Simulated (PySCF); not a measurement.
**Geometry relaxation of CH5ClNaSi (charge +1) (part 1 of 2)**

CH5ClNaSi, charge +1, computed with PBE0-D3(BJ)/def2-SVP geometry optimisation, gas phase (PySCF 2.14.0).

The run did not end well.

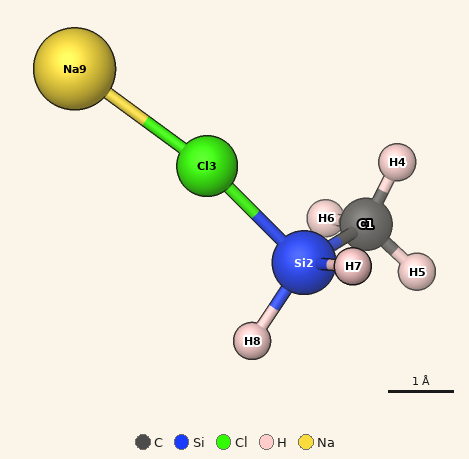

Figure 1. The starting structure (ball-and-stick view, seen at a tilt; atoms are numbered from 1 in the order of the input). Sticks mark near contacts. Bond lengths as drawn: Cl–Na 2.57 Å, Cl–Si 2.18 Å, C–H 1.10 to 1.11 Å, C–Si 1.85 Å and H–Si 1.49 Å.

**The input**
```
{"job": {"xc": "PBE0", "basis": "def2-SVP", "d3": "d3bj", "grid": 1, "kind": "geom"}, "charge": 1, "multiplicity": 1}
C      0.977435     0.235810     0.068756
Si    -0.768191    -0.329997    -0.171992
Cl    -2.064724     1.324611     0.398535
H      1.169520     0.516917     1.117654
H      1.650912    -0.601509    -0.189349
H      1.223174     1.087068    -0.587453
H     -1.209566    -1.410519     0.748870
H     -1.156893    -0.582209    -1.585473
Na    -3.559610     3.410076     0.596347
```

The first line tells a small driver script what to run in PySCF; the rest is the geometry in Å.

Run on 1 CPU thread, shared host.

Launched with:
```bash
OMP_NUM_THREADS=1 python <driver script> task.json out
```

**Log**
```
step   0  E = -952.22986217  max force = 0.001699
step   1  E = -952.22881271  max force = 0.011234
step   2  E = -952.22966036  max force = 0.004646
step   3  E = -952.22981971  max force = 0.001388
step   4  E = -952.22982206  max force = 0.000629
step   5  E = -952.22982487  max force = 0.000388
step   6  E = -952.22982862  max force = 0.000468
step   7  E = -952.22983273  max force = 0.000500
step   8  E = -952.22984034  max force = 0.000565
step   9  E = -952.22985364  max force = 0.000659
step  10  E = -952.22987718  max force = 0.000782
step  11  E = -952.22991901  max force = 0.000927
step  12  E = -952.22999194  max force = 0.001065
step  13  E = -952.23011275  max force = 0.001376
step  14  E = -952.23029226  max force = 0.001702
step  15  E = -952.23048958  max force = 0.001667
step  16  E = -952.23070679  max force = 0.000589
step  17  E = -952.23072676  max force = 0.001682
step  18  E = -952.23077102  max force = 0.001903
step  19  E = -952.23083241  max force = 0.001437
step  20  E = -952.23107560  max force = 0.002515
step  21  E = -952.23142764  max force = 0.004673
step  22  E = -952.23163990  max force = 0.004012
step  23  E = -952.23179645  max force = 0.001689
step  24  E = -952.23222222  max force = 0.001377
step  25  E = -952.23221456  max force = 0.001242
step  26  E = -952.23223035  max force = 0.000877
step  27  E = -952.23223658  max force = 0.000658
step  28  E = -952.23223750  max force = 0.000623
step  29  E = -952.23223744  max force = 0.000613
step  30  E = -952.23223731  max force = 0.000606
step  31  E = -952.23223722  max force = 0.000603
step  32  E = -952.23223718  max force = 0.000601
step  33  E = -952.23223715  max force = 0.000600
step  34  E = -952.23223712  max force = 0.000599
step  35  E = -952.23223709  max force = 0.000598
step  36  E = -952.23223706  max force = 0.000597
step  37  E = -952.23223703  max force = 0.000595
step  38  E = -952.23223700  max force = 0.000594
step  39  E = -952.23223697  max force = 0.000593
step  40  E = -952.23223694  max force = 0.000592
step  41  E = -952.23223690  max force = 0.000591
step  42  E = -952.23223687  max force = 0.000589
step  43  E = -952.23223683  max force = 0.000588
step  44  E = -952.23223680  max force = 0.000587
step  45  E = -952.23223676  max force = 0.000585
optimisation not converged
```

**Trajectory as extended XYZ (Å, eV, eV/Å), 46 frames, from step=0 to step=45**
```
9
Properties=species:S:1:pos:R:3:forces:R:3 step=0 energy=-25911.49436
C     0.9774    0.2358    0.0688    0.0446   0.0456   0.0256
Si   -0.7682   -0.3300   -0.1720   -0.0667   0.0066  -0.0094
Cl   -2.0647    1.3246    0.3985    0.0640  -0.0763  -0.0351
H     1.1695    0.5169    1.1177   -0.0189  -0.0249  -0.0873
H     1.6509   -0.6015   -0.1893   -0.0323   0.0595   0.0207
H     1.2232    1.0871   -0.5875   -0.0222  -0.0711   0.0620
H    -1.2096   -1.4105    0.7489    0.0142   0.0612  -0.0478
H    -1.1569   -0.5822   -1.5855    0.0134   0.0135   0.0844
Na   -3.5596    3.4101    0.5964    0.0038  -0.0140  -0.0130
9
Properties=species:S:1:pos:R:3:forces:R:3 step=1 energy=-25911.46580
C     0.9678    0.2633    0.1719   -0.4350  -0.0728  -0.2643
Si   -0.7461   -0.3527   -0.1545    0.3016   0.0908  -0.3111
Cl   -2.0589    1.3241    0.0882   -0.2015   0.2991  -0.0107
H     1.0514    0.7057    1.1564    0.0153   0.2377   0.5777
H     1.6541   -0.5766    0.1231    0.3760  -0.4775  -0.0180
H     1.2860    0.9921   -0.5722    0.0505   0.2609  -0.2756
H    -1.2842   -1.2881    0.8261   -0.1118  -0.3453   0.3502
H    -1.0082   -0.7936   -1.5441    0.0150   0.0067  -0.0452
Na   -3.5955    3.3732    0.2991   -0.0101   0.0006  -0.0030
9
Properties=species:S:1:pos:R:3:forces:R:3 step=2 energy=-25911.48887
C     0.9723    0.2518    0.1183   -0.1850  -0.0153  -0.1036
Si   -0.7559   -0.3429   -0.1701    0.1207   0.0392  -0.1290
Cl   -2.0610    1.3214    0.2534   -0.0939   0.1418   0.0044
H     1.1085    0.5999    1.1452    0.0157   0.0716   0.2389
H     1.6610   -0.5833   -0.0502    0.1645  -0.1948  -0.0325
H     1.2445    1.0567   -0.5736    0.0077   0.1072  -0.0906
H    -1.2418   -1.3596    0.7774   -0.0323  -0.1541   0.1350
H    -1.0849   -0.6790   -1.5760    0.0102   0.0059  -0.0149
Na   -3.5781    3.3835    0.4699   -0.0076  -0.0015  -0.0078
9
Properties=species:S:1:pos:R:3:forces:R:3 step=3 energy=-25911.49320
C     0.9739    0.2501    0.1212    0.0134  -0.0030   0.0100
Si   -0.7545   -0.3415   -0.1692    0.0140  -0.0714   0.0091
Cl   -2.0661    1.3310    0.2465   -0.0107   0.0415  -0.0048
H     1.1083    0.5984    1.1564   -0.0008  -0.0071  -0.0128
H     1.6686   -0.5901   -0.0496   -0.0134   0.0153   0.0076
H     1.2433    1.0604   -0.5724   -0.0054  -0.0002   0.0115
H    -1.2377   -1.3705    0.7853    0.0126   0.0223  -0.0142
H    -1.0780   -0.6764   -1.5773   -0.0027   0.0068   0.0017
Na   -3.5932    3.3872    0.4532   -0.0070  -0.0042  -0.0081
9
Properties=species:S:1:pos:R:3:forces:R:3 step=4 energy=-25911.49327
C     0.9750    0.2495    0.1252    0.0090   0.0032   0.0070
Si   -0.7528   -0.3420   -0.1682    0.0012  -0.0324   0.0015
Cl   -2.0647    1.3351    0.2406    0.0138   0.0188  -0.0008
H     1.1080    0.5968    1.1608   -0.0032  -0.0057  -0.0100
H     1.6698   -0.5904   -0.0452   -0.0095   0.0119   0.0037
H     1.2446    1.0607   -0.5672   -0.0031  -0.0024   0.0107
H    -1.2370   -1.3688    0.7865    0.0001   0.0109  -0.0037
H    -1.0754   -0.6762   -1.5766   -0.0010   0.0016   0.0002
Na   -3.6030    3.3840    0.4382   -0.0072  -0.0060  -0.0086
9
Properties=species:S:1:pos:R:3:forces:R:3 step=5 energy=-25911.49334
C     0.9755    0.2490    0.1263    0.0017   0.0034   0.0020
Si   -0.7522   -0.3419   -0.1680   -0.0032  -0.0198  -0.0022
Cl   -2.0624    1.3375    0.2397    0.0200   0.0146   0.0015
H     1.1080    0.5961    1.1617   -0.0031  -0.0026  -0.0008
H     1.6699   -0.5909   -0.0437   -0.0020   0.0038   0.0014
H     1.2455    1.0602   -0.5657   -0.0020   0.0011   0.0066
H    -1.2374   -1.3677    0.7866   -0.0036   0.0055   0.0010
H    -1.0751   -0.6757   -1.5764   -0.0002   0.0005  -0.0004
Na   -3.6070    3.3820    0.4335   -0.0077  -0.0065  -0.0090
9
Properties=species:S:1:pos:R:3:forces:R:3 step=6 energy=-25911.49345
C     0.9759    0.2484    0.1271   -0.0046   0.0024  -0.0026
Si   -0.7518   -0.3416   -0.1678   -0.0069  -0.0113  -0.0056
Cl   -2.0597    1.3400    0.2396    0.0240   0.0129   0.0041
H     1.1081    0.5952    1.1623   -0.0025   0.0004   0.0080
H     1.6699   -0.5914   -0.0427    0.0050  -0.0038  -0.0006
H     1.2463    1.0595   -0.5646   -0.0011   0.0049   0.0027
H    -1.2382   -1.3666    0.7866   -0.0059   0.0014   0.0045
H    -1.0753   -0.6750   -1.5761    0.0003  -0.0001  -0.0010
Na   -3.6107    3.3799    0.4298   -0.0083  -0.0069  -0.0094
9
Properties=species:S:1:pos:R:3:forces:R:3 step=7 energy=-25911.49356
C     0.9764    0.2478    0.1275   -0.0010   0.0000  -0.0010
Si   -0.7516   -0.3411   -0.1675   -0.0085  -0.0126  -0.0057
Cl   -2.0573    1.3421    0.2399    0.0257   0.0156   0.0071
H     1.1085    0.5944    1.1630   -0.0028  -0.0009   0.0038
H     1.6701   -0.5924   -0.0424    0.0019   0.0000   0.0001
H     1.2473    1.0590   -0.5639   -0.0020   0.0032   0.0038
H    -1.2394   -1.3656    0.7869   -0.0048   0.0025   0.0027
H    -1.0755   -0.6738   -1.5759    0.0005  -0.0007  -0.0009
Na   -3.6138    3.3780    0.4266   -0.0090  -0.0071  -0.0098
9
Properties=species:S:1:pos:R:3:forces:R:3 step=8 energy=-25911.49376
C     0.9772    0.2468    0.1281    0.0003  -0.0019  -0.0005
Si   -0.7514   -0.3401   -0.1671   -0.0110  -0.0132  -0.0069
Cl   -2.0538    1.3454    0.2409    0.0291   0.0189   0.0114
H     1.1094    0.5928    1.1638   -0.0029  -0.0013   0.0022
H     1.6702   -0.5940   -0.0421    0.0007   0.0009   0.0000
H     1.2487    1.0581   -0.5629   -0.0025   0.0026   0.0037
H    -1.2411   -1.3640    0.7871   -0.0042   0.0027   0.0015
H    -1.0761   -0.6719   -1.5756    0.0004  -0.0014  -0.0009
Na   -3.6185    3.3754    0.4219   -0.0099  -0.0075  -0.0105
9
Properties=species:S:1:pos:R:3:forces:R:3 step=9 energy=-25911.49413
C     0.9783    0.2451    0.1287    0.0007  -0.0032  -0.0006
Si   -0.7513   -0.3386   -0.1664   -0.0140  -0.0134  -0.0088
Cl   -2.0491    1.3499    0.2429    0.0339   0.0232   0.0168
H     1.1109    0.5902    1.1646   -0.0029  -0.0015   0.0014
H     1.6702   -0.5964   -0.0423    0.0002   0.0008  -0.0005
H     1.2505    1.0568   -0.5618   -0.0029   0.0022   0.0032
H    -1.2432   -1.3619    0.7874   -0.0041   0.0022   0.0007
H    -1.0772   -0.6689   -1.5750    0.0001  -0.0022  -0.0009
Na   -3.6245    3.3723    0.4162   -0.0111  -0.0081  -0.0113
9
Properties=species:S:1:pos:R:3:forces:R:3 step=10 energy=-25911.49477
C     0.9798    0.2426    0.1291    0.0008  -0.0045  -0.0009
Si   -0.7514   -0.3364   -0.1655   -0.0176  -0.0140  -0.0112
Cl   -2.0428    1.3563    0.2465    0.0402   0.0294   0.0236
H     1.1135    0.5862    1.1653   -0.0028  -0.0019   0.0007
H     1.6698   -0.6001   -0.0435   -0.0002   0.0001  -0.0012
H     1.2530    1.0546   -0.5606   -0.0031   0.0015   0.0026
H    -1.2461   -1.3590    0.7876   -0.0043   0.0015  -0.0001
H    -1.0793   -0.6644   -1.5742   -0.0004  -0.0030  -0.0010
Na   -3.6321    3.3686    0.4093   -0.0126  -0.0091  -0.0124
9
Properties=species:S:1:pos:R:3:forces:R:3 step=11 energy=-25911.49591
C     0.9818    0.2387    0.1290    0.0008  -0.0057  -0.0014
Si   -0.7518   -0.3330   -0.1641   -0.0220  -0.0154  -0.0143
Cl   -2.0339    1.3657    0.2527    0.0477   0.0388   0.0320
H     1.1179    0.5798    1.1658   -0.0024  -0.0027  -0.0001
H     1.6687   -0.6060   -0.0461   -0.0008  -0.0011  -0.0021
H     1.2567    1.0512   -0.5593   -0.0031   0.0003   0.0018
H    -1.2501   -1.3549    0.7879   -0.0046   0.0005  -0.0009
H    -1.0831   -0.6573   -1.5730   -0.0012  -0.0039  -0.0011
Na   -3.6416    3.3643    0.4011   -0.0143  -0.0106  -0.0139
9
Properties=species:S:1:pos:R:3:forces:R:3 step=12 energy=-25911.49789
C     0.9847    0.2325    0.1284    0.0007  -0.0070  -0.0020
Si   -0.7530   -0.3277   -0.1621   -0.0271  -0.0179  -0.0177
Cl   -2.0214    1.3795    0.2625    0.0548   0.0526   0.0411
H     1.1248    0.5698    1.1659   -0.0015  -0.0042  -0.0009
H     1.6665   -0.6154   -0.0510   -0.0014  -0.0031  -0.0030
H     1.2622    1.0457   -0.5582   -0.0024  -0.0015   0.0009
H    -1.2561   -1.3488    0.7882   -0.0049  -0.0008  -0.0016
H    -1.0896   -0.6465   -1.5710   -0.0020  -0.0050  -0.0010
Na   -3.6535    3.3595    0.3915   -0.0162  -0.0130  -0.0157
9
Properties=species:S:1:pos:R:3:forces:R:3 step=13 energy=-25911.50118
C     0.9888    0.2228    0.1268    0.0008  -0.0080  -0.0021
Si   -0.7552   -0.3193   -0.1592   -0.0323  -0.0211  -0.0206
Cl   -2.0040    1.3999    0.2768    0.0586   0.0708   0.0483
H     1.1356    0.5545    1.1651    0.0005  -0.0065  -0.0016
H     1.6621   -0.6305   -0.0588   -0.0020  -0.0061  -0.0038
H     1.2707    1.0365   -0.5573   -0.0007  -0.0040   0.0004
H    -1.2651   -1.3394    0.7887   -0.0048  -0.0023  -0.0018
H    -1.0998   -0.6303   -1.5681   -0.0024  -0.0063  -0.0011
Na   -3.6684    3.3542    0.3802   -0.0176  -0.0165  -0.0176
9
Properties=species:S:1:pos:R:3:forces:R:3 step=14 energy=-25911.50606
C     0.9943    0.2083    0.1242    0.0003  -0.0076  -0.0014
Si   -0.7589   -0.3065   -0.1551   -0.0359  -0.0256  -0.0220
Cl   -1.9809    1.4295    0.2954    0.0539   0.0875   0.0479
H     1.1513    0.5321    1.1636    0.0042  -0.0087  -0.0010
H     1.6543   -0.6535   -0.0699   -0.0022  -0.0099  -0.0040
H     1.2840    1.0218   -0.5568    0.0030  -0.0063   0.0005
H    -1.2784   -1.3245    0.7899   -0.0037  -0.0026  -0.0009
H    -1.1143   -0.6072   -1.5638   -0.0016  -0.0066  -0.0002
Na   -3.6869    3.3486    0.3667   -0.0180  -0.0203  -0.0189
9
Properties=species:S:1:pos:R:3:forces:R:3 step=15 energy=-25911.51143
C     1.0008    0.1912    0.1220   -0.0008  -0.0038   0.0010
Si   -0.7631   -0.2902   -0.1503   -0.0349  -0.0265  -0.0191
Cl   -1.9559    1.4646    0.3131    0.0399   0.0857   0.0344
H     1.1700    0.5061    1.1621    0.0085  -0.0091   0.0004
H     1.6436   -0.6816   -0.0807   -0.0028  -0.0119  -0.0030
H     1.3019    1.0029   -0.5563    0.0077  -0.0066   0.0023
H    -1.2943   -1.3048    0.7920   -0.0016  -0.0006   0.0016
H    -1.1292   -0.5805   -1.5585    0.0006  -0.0048   0.0010
Na   -3.7092    3.3409    0.3507   -0.0167  -0.0223  -0.0186
9
Properties=species:S:1:pos:R:3:forces:R:3 step=16 energy=-25911.51734
C     1.0133    0.1655    0.1207   -0.0086   0.0128   0.0068
Si   -0.7672   -0.2601   -0.1422   -0.0303  -0.0091  -0.0051
Cl   -1.9196    1.5223    0.3360    0.0300   0.0096  -0.0072
H     1.2022    0.4668    1.1615    0.0109  -0.0032   0.0057
H     1.6257   -0.7268   -0.0932   -0.0072  -0.0041   0.0012
H     1.3367    0.9713   -0.5541    0.0126   0.0008   0.0052
H    -1.3179   -1.2672    0.7974    0.0019   0.0083   0.0053
H    -1.1477   -0.5345   -1.5498    0.0053   0.0022   0.0037
Na   -3.7608    3.3112    0.3178   -0.0145  -0.0174  -0.0155
9
Properties=species:S:1:pos:R:3:forces:R:3 step=17 energy=-25911.51789
C     1.0254    0.1497    0.1273   -0.0214   0.0280   0.0075
Si   -0.7664   -0.2313   -0.1343   -0.0224   0.0185   0.0092
Cl   -1.8904    1.5702    0.3442    0.0865  -0.0700  -0.0158
H     1.2290    0.4396    1.1686   -0.0067   0.0049   0.0042
H     1.6099   -0.7598   -0.0933   -0.0104   0.0067   0.0026
H     1.3724    0.9483   -0.5446   -0.0023   0.0084   0.0052
H    -1.3366   -1.2275    0.8049   -0.0031   0.0089   0.0043
H    -1.1530   -0.4944   -1.5420    0.0030   0.0021  -0.0025
Na   -3.8257    3.2537    0.2634   -0.0232  -0.0074  -0.0148
9
Properties=species:S:1:pos:R:3:forces:R:3 step=18 energy=-25911.51909
C     1.0289    0.1500    0.1343   -0.0081   0.0152   0.0022
Si   -0.7633   -0.2213   -0.1310   -0.0309   0.0174   0.0032
Cl   -1.8716    1.5856    0.3442    0.0979  -0.0317   0.0149
H     1.2339    0.4366    1.1764   -0.0167   0.0029   0.0008
H     1.6050   -0.7644   -0.0872    0.0023   0.0101   0.0027
H     1.3836    0.9468   -0.5357   -0.0134   0.0052   0.0016
H    -1.3432   -1.2113    0.8086   -0.0037  -0.0028  -0.0024
H    -1.1501   -0.4798   -1.5396    0.0026  -0.0093  -0.0056
Na   -3.8586    3.2064    0.2242   -0.0300  -0.0070  -0.0172
9
Properties=species:S:1:pos:R:3:forces:R:3 step=19 energy=-25911.52076
C     1.0276    0.1549    0.1369    0.0080  -0.0038  -0.0013
Si   -0.7615   -0.2230   -0.1302   -0.0409   0.0018  -0.0105
Cl   -1.8596    1.5853    0.3488    0.0739   0.0073   0.0306
H     1.2276    0.4414    1.1798   -0.0103   0.0036   0.0020
H     1.6092   -0.7557   -0.0852    0.0091   0.0111   0.0032
H     1.3772    0.9551   -0.5316   -0.0098   0.0056   0.0009
H    -1.3426   -1.2138    0.8079   -0.0019  -0.0047  -0.0054
H    -1.1481   -0.4798   -1.5395    0.0017  -0.0107  -0.0009
Na   -3.8653    3.1841    0.2072   -0.0299  -0.0102  -0.0185
9
Properties=species:S:1:pos:R:3:forces:R:3 step=20 energy=-25911.52738
C     1.0253    0.1632    0.1415    0.0440  -0.0589  -0.0132
Si   -0.7593   -0.2216   -0.1263   -0.0415  -0.0443  -0.0442
Cl   -1.8168    1.5964    0.3737   -0.0134   0.1293   0.0790
H     1.2159    0.4458    1.1870    0.0092   0.0050   0.0016
H     1.6189   -0.7380   -0.0853    0.0216   0.0056   0.0013
H     1.3624    0.9727   -0.5220    0.0029   0.0050   0.0013
H    -1.3462   -1.2162    0.8046    0.0031  -0.0089  -0.0091
H    -1.1511   -0.4689   -1.5369   -0.0004  -0.0107   0.0062
Na   -3.8846    3.1150    0.1577   -0.0255  -0.0221  -0.0228
9
Properties=species:S:1:pos:R:3:forces:R:3 step=21 energy=-25911.53696
C     1.0241    0.1678    0.1446    0.0929  -0.1206  -0.0243
Si   -0.7596   -0.2110   -0.1190   -0.0297  -0.0960  -0.0780
Cl   -1.7590    1.6220    0.4147   -0.1877   0.2403   0.0888
H     1.2092    0.4410    1.1932    0.0427   0.0111   0.0077
H     1.6250   -0.7253   -0.0923    0.0402  -0.0014   0.0032
H     1.3498    0.9875   -0.5117    0.0283   0.0085   0.0084
H    -1.3560   -1.2110    0.8006    0.0173  -0.0077  -0.0056
H    -1.1626   -0.4415   -1.5306    0.0053  -0.0032   0.0203
Na   -3.9063    3.0190    0.0946   -0.0093  -0.0310  -0.0206
9
Properties=species:S:1:pos:R:3:forces:R:3 step=22 energy=-25911.54273
C     1.0312    0.1709    0.1504    0.0696  -0.1141  -0.0209
Si   -0.7575   -0.1931   -0.1112    0.0060  -0.0898  -0.0690
Cl   -1.7416    1.6451    0.4377   -0.2063   0.1630   0.0367
H     1.2182    0.4356    1.2008    0.0491   0.0232   0.0143
H     1.6314   -0.7207   -0.0940    0.0217   0.0024   0.0060
H     1.3574    0.9951   -0.4998    0.0353   0.0208   0.0157
H    -1.3597   -1.1976    0.7998    0.0194   0.0051   0.0055
H    -1.1649   -0.4146   -1.5233    0.0060   0.0137   0.0244
Na   -3.9499    2.9280    0.0338   -0.0007  -0.0243  -0.0128
9
Properties=species:S:1:pos:R:3:forces:R:3 step=23 energy=-25911.54699
C     1.0574    0.1870    0.1725   -0.0708  -0.0048  -0.0046
Si   -0.7449   -0.1495   -0.0953    0.0869  -0.0196   0.0034
Cl   -1.7701    1.6792    0.4539    0.0362   0.0228   0.0220
H     1.2536    0.4381    1.2255    0.0004   0.0089  -0.0037
H     1.6518   -0.7060   -0.0827   -0.0532  -0.0119  -0.0097
H     1.3971    1.0171   -0.4641    0.0054   0.0095   0.0049
H    -1.3513   -1.1621    0.8035    0.0011   0.0021   0.0107
H    -1.1495   -0.3626   -1.5081   -0.0021   0.0130  -0.0128
Na   -4.0795    2.7076   -0.1112   -0.0038  -0.0199  -0.0102
```

The PBE0-D3(BJ)/def2-SVP geometry optimisation behind this (9 atoms in its input) lasted 3.1 min of wall time on one thread of Arm Neoverse N1, with a peak memory of 0.42 GiB. The machine was shared, so the time is rough.
